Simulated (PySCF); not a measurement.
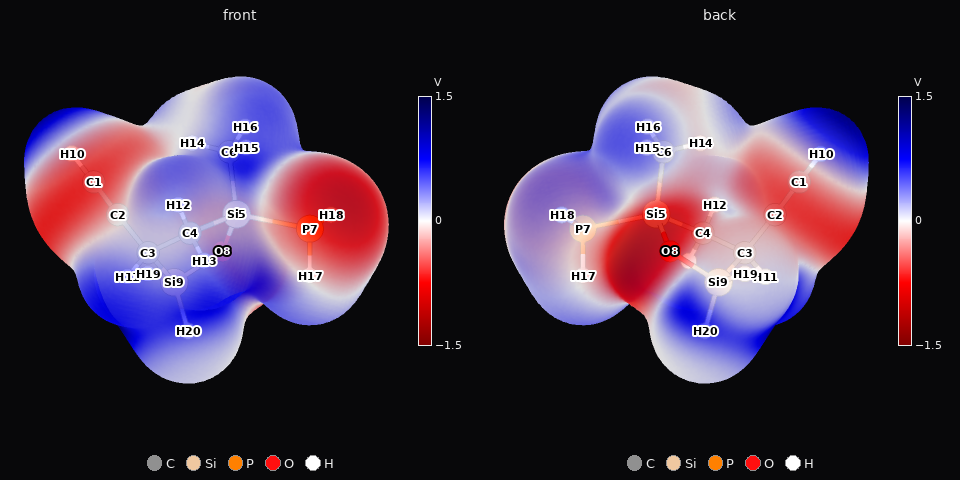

Figure. C$_{5}$H$_{11}$OPSi$_{2}$. The molecular electrostatic potential painted on the density surface at 0.001 e/bohr³, seen from the front and from behind; the colour scale runs from red (negative) to blue (positive).

Geometry: GFN2-xTB.

Computed with PySCF, PBE0/pcSseg-1, SCF density, gas phase, non-relativistic.

```tsv
atom	x (Å)	y (Å)	z (Å)
C	3.1010	0.5994	0.4073
C	2.2860	-0.2300	0.1189
C	1.2731	-1.1921	-0.2484
C	0.2664	-0.5416	-1.2153
Si	-1.0294	0.3641	-0.1357
C	-0.5522	2.1406	0.3373
P	-3.0936	0.2237	-1.0248
O	-0.9151	-0.5880	1.2110
Si	0.2805	-1.6976	1.3197
H	3.8286	1.3126	0.6563
H	1.7739	-2.0360	-0.7326
H	0.7824	0.1079	-1.9222
H	-0.2265	-1.3219	-1.7995
H	0.5162	2.2150	0.5143
H	-1.0670	2.4545	1.2401
H	-0.8174	2.8306	-0.4570
H	-3.3581	-1.0301	-0.5017
H	-3.6956	0.8543	0.0472
H	0.9744	-1.4390	2.5699
H	-0.3328	-3.0156	1.1782
```

Q: Describe the electrostatic potential map.

A: The most negative region (about −1.1 V) lies over O8, the most positive (about +1.2 V) over Si9 and H10. O8 is a likely acceptor of a hydrogen bond.

Cost: the PBE0/pcSseg-1 NMR shielding run behind this (20 atoms in its input) took 75 s of wall time on one thread of Arm Neoverse V1, with a peak memory of 1.1 GiB. The host was shared, so the time is rough.
